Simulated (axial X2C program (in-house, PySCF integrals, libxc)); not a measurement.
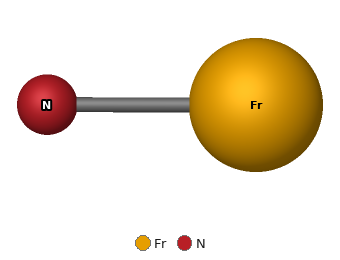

Fig. 1: The molecule at the reference distance of 2.789 Å.

## Relativistic diatomic calculation, with input and output: FrN

FrN, single determinant with Ω = 1. Computed at this level: PBE0, two-component X2C with atomic mean-field Coulomb and Gaunt terms, Fr dyall-cv3z, N dyall-av3z (cores contracted) (axial X2C program (in-house, PySCF integrals, libxc)).

Summary:

- outcome: converged
- bond length rₑ: 2.777 Å
- ωₑ: 261.6 cm⁻¹
- energy at the minimum: −24335.22181 hartree
- depth below the fragments: 1.07 eV
- hardware: 1 thread of Arm Neoverse V1, 24 GiB of memory available, shared host
- wall time: 14 s

Input file:
```
{"zs": [87, 7], "q": 0, "bas": ["dyall-cv3z", "dyall-av3z"], "levels": ["PBE0", "HF", "BP86"], "cc": true, "r0": 2.78, "thr": -2.0, "nmax": 90, "npts": 10, "nst": 2, "ntry": 6}
```

The line is the task of a batch: nuclear charges, charge, bases, the levels to run, a first guess of the distance and further settings. This report covers PBE0 with spin-orbit coupling. The log is that of the reference distance 2.789 Å.

Launched within a batch (the task file carries these settings):
```bash
python <driver script> task.json out
```

Output:
```
two-component X2C + atomic mean field  PBE0
basis functions 238  fitting functions 1216  grid points 5085
iter        total energy     max residual
   1     -24335.198091350     6.22e-01
   2     -24335.221783816     1.08e-03
   3     -24335.221790356     5.07e-04
   4     -24335.221796912     2.55e-04
   5     -24335.221797965     2.00e-04
   6     -24335.221798709     1.04e-05
   7     -24335.221798721     1.18e-05
   8     -24335.221798731     5.27e-06
   9     -24335.221798735     2.96e-06
  10     -24335.221798736     5.25e-07
converged
one-electron -33350.97262944  Coulomb 9370.91899095  exact exchange -109.72475083  xc functional -336.01766764  nuclear repulsion 115.54998976  atomic mean-field constant -24.97573153
```

The points of the curve:

```tsv
R (Å)	E (hartree)	dipole (D; origin at the first atom, positive when the second is positive)	highest filled (eV)	lowest empty (eV)
2.426	−24335.210049	−6.17	−3.49	−0.97
2.538	−24335.217072	−6.76	−3.41	−1.04
2.622	−24335.220010	−7.14	−3.35	−1.09
2.705	−24335.221462	−7.47	−3.28	−1.14
2.789	−24335.221799	−7.72	−3.22	−1.20
2.887	−24335.221173	−7.93	−3.16	−1.25
2.984	−24335.219802	−8.03	−3.11	−1.30
3.110	−24335.217390	−8.02	−3.06	−1.35
3.263	−24335.213995	−7.86	−3.02	−1.40
3.486	−24335.208991	−7.50	−2.99	−1.46
```

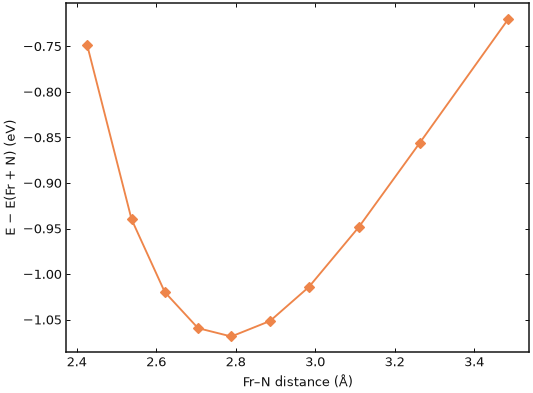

Fig. 2: Energy at 10 bond lengths, for one set of occupations held fixed; the line joins the points. A polynomial of degree 6 through 9 points gives rₑ = 2.777 Å, ωₑ = 261.6 cm⁻¹, ωₑxₑ = 2.3 cm⁻¹ and Bₑ = 0.1659 cm⁻¹. The minimum lies 1.07 eV below Fr + N, each computed as one determinant at the same level.

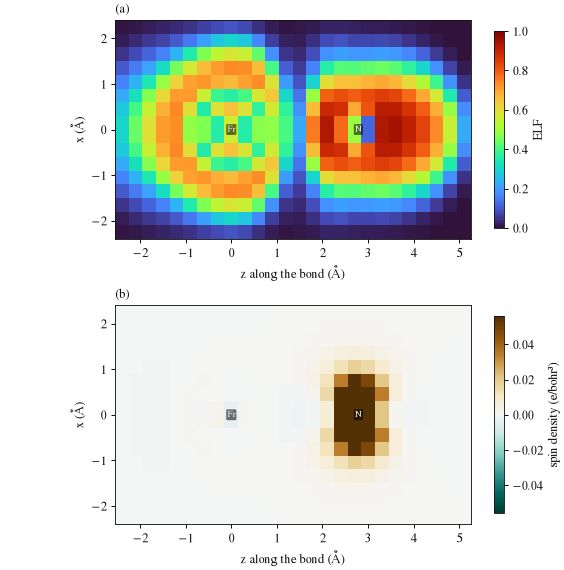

Fig. 3: (a) electron localisation function; (b) spin density, in a plane that holds the axis, at 2.79 Å, on points 0.3 Å apart (one half computed, the other mirrored); the structure near the nuclei is finer than these points.

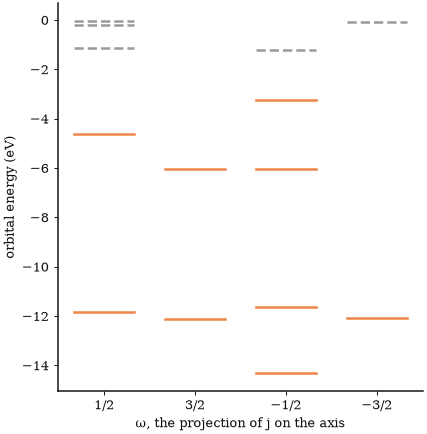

Fig. 4: Orbital energies near the frontier at 2.79 Å, filled (solid) and empty (dashed). The highest filled spinor (−1/2; 79 % N p, 10 % Fr s) lies at −3.22 eV, the lowest empty one (−1/2; 72 % Fr s, 13 % Fr p) at −1.20 eV.
